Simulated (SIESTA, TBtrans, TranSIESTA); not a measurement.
# Transport through graphene, current along armchair, 3 cells wide; a Co atom over a ring, part 5 of 5

How does graphene, current along armchair, 3 cells wide; a Co atom over a ring carry current as the voltage rises? The current runs along the third cell vector; the first and last atoms are layers of the leads.

SIESTA 5.4.2, TranSIESTA 5.4.2 and TBtrans 5.4.2; PBE, numerical atomic orbitals (SZ), PseudoDojo norm-conserving files converted to PSML; Green functions with half-infinite leads (the session's first sound run).

So far. Step 16 (Transmission and current under bias, case bias …): The current is -1.49 μA for both spins, so I/V is 0.0480 G0. TBtrans prints each spin apart. Step 17 (The open system under bias, case bias reversed, bias …): The open region is not held to a fixed charge; it ends 0.016 electron under neutrality, which is small.

### 18. Transmission and current under bias, case bias reversed, bias -0.6 V

This step: PBE, numerical atomic orbitals (SZ), PseudoDojo norm-conserving files converted to PSML; open system by non-equilibrium Green functions (TBtrans 5.4.2).

File TBT.fdf:

```
TS.Voltage -0.6 eV
%block TBT.k
  42 0 0 0.0
  0 1 0 0.0
  0 0 1 0.0
%endblock TBT.k
%block TBT.Contour.line
  from -1.515 eV to 1.515 eV
  delta 0.03 eV
  method mid-rule
%endblock TBT.Contour.line
TBT.T.Bulk true
TBT.DOS.Gf true
TBT.T.Eig 0
TBT.Elecs.Eta 0.0001 eV
%include DEV.fdf
```

Launch:

```sh
OMP_NUM_THREADS=1 mpirun -n 4 tbtrans TBT.fdf > reverse.tbt-0.6.out
```

Output:

```text
[set-up: chosen lines alone; mixer, timer, moment and ruler lines and repeats of a warning are left out throughout]
                           *  WELCOME TO TBtrans  *
reinit: Reading from file TBT.fdf
reinit: System Label: DEV
tbt: Number of transport k-points = 22
tbt: Electronic temperature (reference)             =  300.0000 K
tbt: Voltage                                        =   -0.6000 Volts
tbt:           >> Electrodes <<
tbt: >> Left
tbt:   Chemical shift                               =   -0.300000 eV
tbt:   Electronic temperature                       =  300.000000 K
[...]
Left principal cell is perfect!
 Right principal cell is perfect!
Region (49): [A]-device
  [ 25 -- 73 ]
  [ 1 -- 24 ]
  [ 25 -- 39 ]
  [ 74 -- 97 ]
  [ 59 -- 73 ]
Region (4): [TRI] device region
tbt: [memory] sum of electrode and sparse: 2.402 MB
tbt: Estimated file size of DEV.TBT_UP.nc: 3.374 MB
[...]
Currents (ensure entire Fermi function window):
Left -> Right, V [V] / I [A]: -.600000     V / -.273137E-05 A
Left -> Right, V [V] / P [W]: -.600000     V / -.808793E-06 W
[...]
tbt: Estimated file size of DEV.TBT_DN.nc: 3.374 MB
[...]
Currents (ensure entire Fermi function window):
Left -> Right, V [V] / I [A]: -.600000     V / -.411511E-06 A
Left -> Right, V [V] / P [W]: -.600000     V / -.122062E-06 W
```

It took 55 s on 4 MPI ranks of Intel Xeon Platinum 8488C (Sapphire Rapids), shared host; peak memory 0.25 GiB.

Each spin; bias -0.6 V; set to 0 where a lead has no channel. Table of transmission by energy, zero at the mean Fermi level:

```
energy (eV)      up     down
     -1.410   0.861    0.212
     -1.200   0.640    0.118
     -0.990   0.453   0.0689
     -0.810   0.326   0.0319
     -0.600   0.193   0.0202
     -0.390  0.0473  0.00649
     -0.210  0.0475  0.00818
     -0.030   0.223   0.0305
      0.000   0.217   0.0312
      0.210  0.0474  0.00777
      0.390  0.0475  0.00439
      0.600   0.226   0.0529
      0.810   0.403    0.310
      0.990   0.547    0.520
      1.200   0.764    0.749
      1.410   0.967    0.954
```

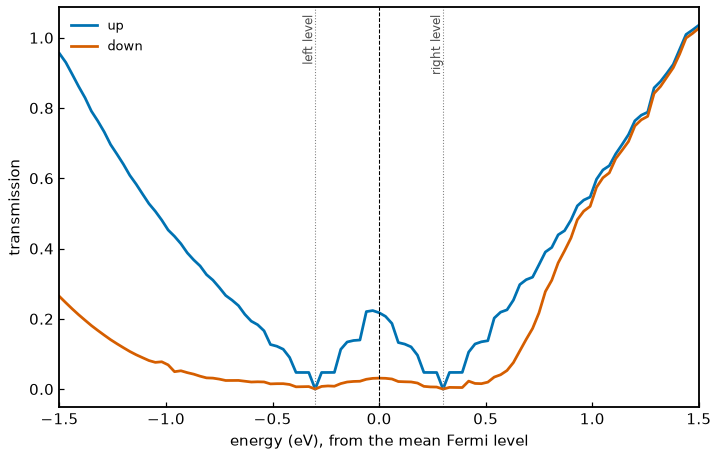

Transmission, plotted against energy.

The current is -3.14 μA for both spins, so I/V is 0.0676 G0. TBtrans prints each spin apart.

### 19. Side by side

The series side by side:

```
bias (V)  current (A, both spins)
    -0.6                 -3.14e-6
    -0.4                 -1.49e-6
    -0.2                 -4.31e-7
     0.2                  4.31e-7
     0.4                  1.49e-6
     0.6                  3.16e-6
     0.8                  5.30e-6
       1                  7.85e-6
```

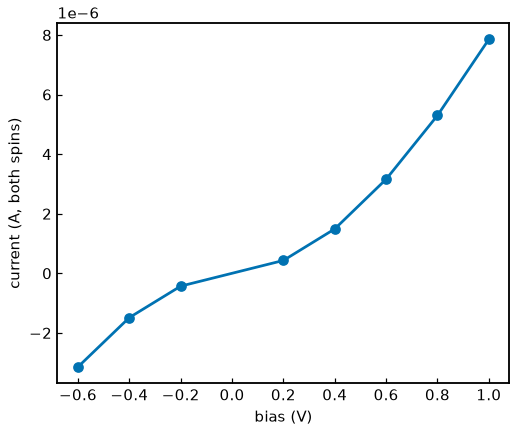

The series as plots.

The runs together, line up. Transmission, up against energy, zero at the mean Fermi level:

```
energy (eV)   -0.6   -0.4     0.2    0.4     0.8       1
     -1.500  0.955  0.996   0.897  0.958   0.910   0.831
     -0.990  0.453  0.473   0.440  0.459   0.434   0.386
     -0.510  0.127  0.185   0.211  0.183  0.0609  0.0473
      0.000  0.217  0.138  0.0472  0.138   0.274   0.312
      0.510  0.138  0.227   0.316  0.226  0.0629  0.0476
      0.990  0.547  0.634   0.736  0.631   0.466   0.392
      1.500   1.04   1.14    1.20   1.12   0.903   0.830
```

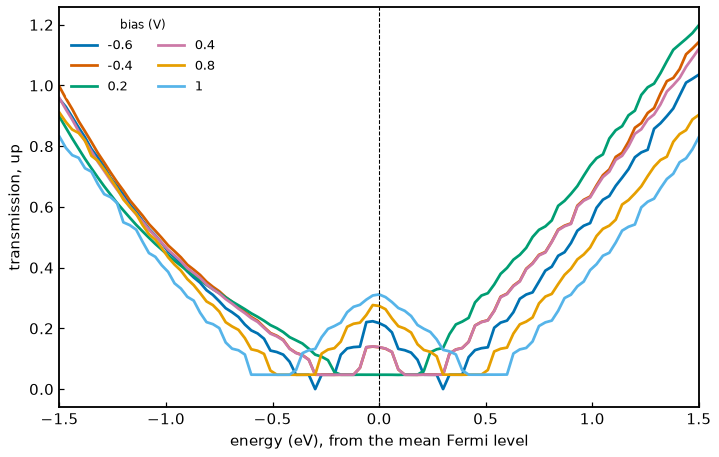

Transmission, up against energy.

### 20. The I-V curve, case bias reversed

This step: PBE, numerical atomic orbitals (SZ), PseudoDojo norm-conserving files converted to PSML; open system by non-equilibrium Green functions (SIESTA post-processed).

Current through one cell, both spins against bias:

```
bias (V)  self-consistent (μA)  from the zero-bias transmission (μA)
   0.000                     0                                     0
  -0.200                -0.431                                -0.453
  -0.400                 -1.49                                 -1.28
  -0.600                 -3.14                                 -2.66
```

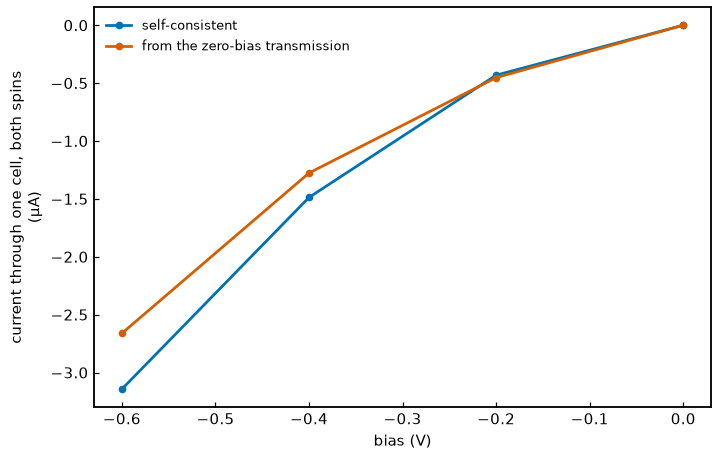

Current through one cell, both spins against bias.

### 21. Summary of results

| Quantity | Value |
| --- | --- |
| T at -0.18 eV, first run | 0.0561 |
| T at +0.18 eV, first run | 0.0711 |

**Reading.** With the leads at their Dirac point the junction is judged by T inside the bands: 39 % of the channels pass at -0.18 eV and 50 % of the channels pass at +0.18 eV. Counting only energies where both leads have channels, the current is 3.15 μA at 0.6 V, 5.30 μA at 0.8 V and 7.85 μA at 1 V. The geometry stands as built, unrelaxed; at zero bias the first case bears forces up to 2.2 eV/Å on atoms away from the electrode layers. The transverse mesh and the energy step were not refined, so the conductance is not shown to be converged. TranSIESTA warns that the electrodes have fewer than the 20 k-points along the current that it recommends. Of the session's 24 records, 6 are not shown: repeated electrode runs and relaxations, cycles of the same form as earlier ones, some side tests of settings, or summaries that rest on unsound runs.

[Logs are printed without paths, hosts, clocks, repeated set-up lines and the standing remarks that a program may print on its own settings, such as how far it seeks lower states.]

[Hosts, paths, dates, database ids (printed as entryN), source tags and the programs' standing remarks are cut or masked in the printed files.]

[The hand estimate by Mott's formula is printed only where it lies within 25 % of the full integral.]
